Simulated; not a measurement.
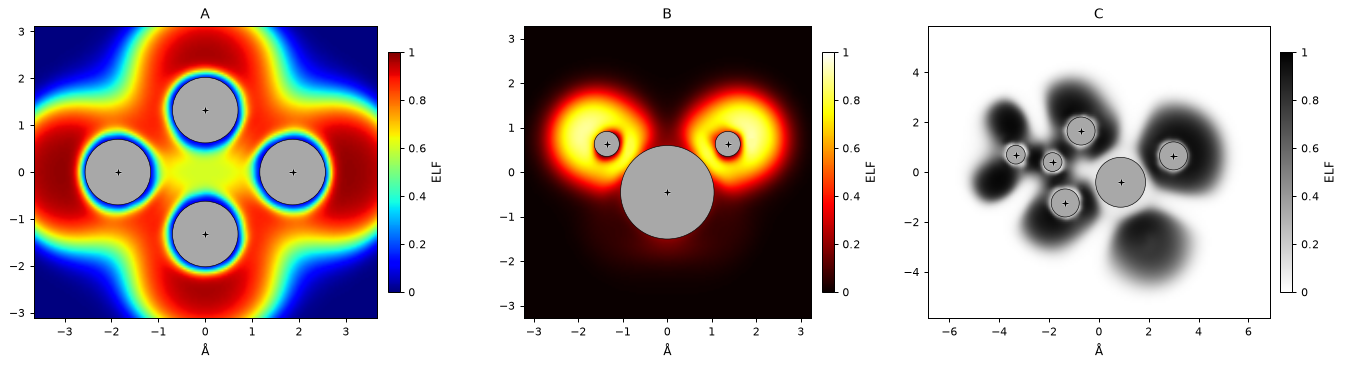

The ELF of 3 systems, each on a plane through atoms (crosses mark nuclei in the plane; grey discs cover the cores).

Computed with an electronic-structure code, UKS PBE0-D4/def2-TZVP.

System 1: C₆H₉MnS₆ (quintet), the plane of atoms S2, C3 and C4. Geometry: PBE-D4/def2-SVP; ⟨S²⟩ = 6.18, above the pure value of 6.00; not at a stationary point (largest force 0.9 eV/Å).

```yaml
atoms:
  - { symbol: Mn, position_ang: [-0.0463, 0.0869, 0.0078] }
  - { symbol: S, position_ang: [0.0437, 0.2441, 2.6024] }
  - { symbol: C, position_ang: [1.6789, 0.4784, 2.2454] }
  - { symbol: C, position_ang: [2.7017, 0.6220, 3.3391] }
  - { symbol: S, position_ang: [2.2124, 0.5015, 0.6122] }
  - { symbol: H, position_ang: [3.5622, 1.2383, 3.0121] }
  - { symbol: H, position_ang: [2.2454, 1.0545, 4.2500] }
  - { symbol: H, position_ang: [3.0927, -0.3845, 3.6035] }
  - { symbol: S, position_ang: [-2.4081, 0.0568, -0.3494] }
  - { symbol: C, position_ang: [-2.2169, 1.7421, -0.5263] }
  - { symbol: C, position_ang: [-3.3892, 2.6367, -0.7840] }
  - { symbol: S, position_ang: [-0.6401, 2.3715, -0.3584] }
  - { symbol: H, position_ang: [-3.0959, 3.4985, -1.4157] }
  - { symbol: H, position_ang: [-4.2185, 2.0785, -1.2603] }
  - { symbol: H, position_ang: [-3.7596, 3.0426, 0.1824] }
  - { symbol: S, position_ang: [0.2108, -2.2737, -0.0576] }
  - { symbol: C, position_ang: [0.5078, -2.1012, -1.7421] }
  - { symbol: C, position_ang: [0.7277, -3.3411, -2.5648] }
  - { symbol: S, position_ang: [0.5038, -0.5694, -2.4538] }
  - { symbol: H, position_ang: [1.3310, -3.1126, -3.4639] }
  - { symbol: H, position_ang: [1.2127, -4.1406, -1.9709] }
  - { symbol: H, position_ang: [-0.2560, -3.7291, -2.9077] }
```

System 2: Si₄ (charge +1, doublet), the molecular plane. Geometry: r2SCAN-D4/def2-TZVP.

```
atom    x (Å)    y (Å)    z (Å)
  Si  -0.9824  -0.3670  -1.5401
  Si   0.9833   0.3648   1.5400
  Si  -0.9869  -0.4709   0.7417
  Si   0.9860   0.4731  -0.7416
```

System 3: O₄Ru (RuO4) (charge +1, doublet), the plane of atoms O4, Ru1 and O5. Geometry: PBE-D4/def2-SVP; ⟨S²⟩ = 1.05, above the pure value of 0.75; core potentials replace the inner electrons of Ru.

```xyz
5

Ru    0.0399   -0.0002    0.0278
O     0.0474   -0.0179    1.7025
O     1.6143    0.0102   -0.5429
O    -0.8545    1.3638   -0.5793
O    -0.8471   -1.3559   -0.6081
```

> Which map belongs to which system?

Panel A is system 2, Si₄: the plane holds Si. Si–Si (2.28 Å): the ELF peaks at about 0.85 between the atoms; localised, covalent bonding. Panel B is system 3, O₄Ru: the plane holds Ru and O. Ru–O (1.74 Å): the ELF peaks at about 0.80 in the valence shell of O, 0.5 Å from its nucleus, and drops to about 0.35 between the two atoms. Panel C is system 1, C₆H₉MnS₆: the plane holds Mn, S and C. C–C (1.50 Å): the ELF peaks at about 0.95 between the atoms, as expected for a shared electron pair.

Timing: 3 timed runs behind this (PBE0-D4/def2-TZVP single point; inputs of 4 to 22 atoms) took 5.5 to 74 s of wall time each, on 2 to 8 threads of various Arm Neoverse and Intel Xeon processors. Launch command of the longest: `dft run in.yaml --threads 8 --pin off --events-out ev --progress --plain --max-ram 19148MiB`. The hosts were shared with other jobs. The program was a development build.
